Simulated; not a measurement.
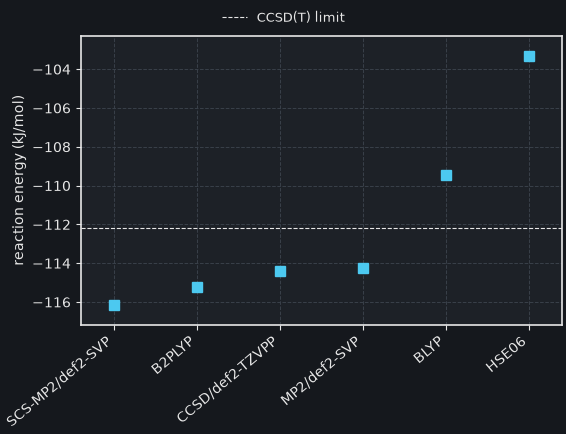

Electronic reaction energy of CH₅ClFNSi (C[Si](N)(F)Cl) + CH₄O (CO) → CH₅ClFNOSi (CO[Si](N)(F)Cl) + CH₄ (C) (SMILES in brackets) at several levels (functionals in def2-TZVPP unless a basis is named), isolated molecules at PBE0-D4 triple-zeta geometries, minima by their frequencies, no zero-point or thermal terms. The line is frozen-core CCSD(T) at the basis limit (MP2 extrapolated from triple and quadruple zeta, plus CCSD(T) less MP2 in a smaller set). B2PLYP holds a correlation term that converges slowly with the basis, so part of the distance to the limit is basis error. No dispersion term is added to B2PLYP. The distance of SCS-MP2/def2-SVP, CCSD/def2-TZVPP and MP2/def2-SVP to the limit includes basis error.

> What range do the values span, the line included?

From −116.2 kJ/mol (SCS-MP2/def2-SVP) to −103.3 kJ/mol (HSE06).

> Give the values.

```csv
level,kJ/mol,less CCSD(T) limit
SCS-MP2/def2-SVP,−116.2,−4.0
B2PLYP,−115.2,−3.0
CCSD/def2-TZVPP,−114.4,−2.2
MP2/def2-SVP,−114.2,−2.1
BLYP,−109.5,2.7
HSE06,−103.3,8.9
CCSD(T) limit,−112.2,0.0
```

Caveats: one conformer of each flexible molecule.
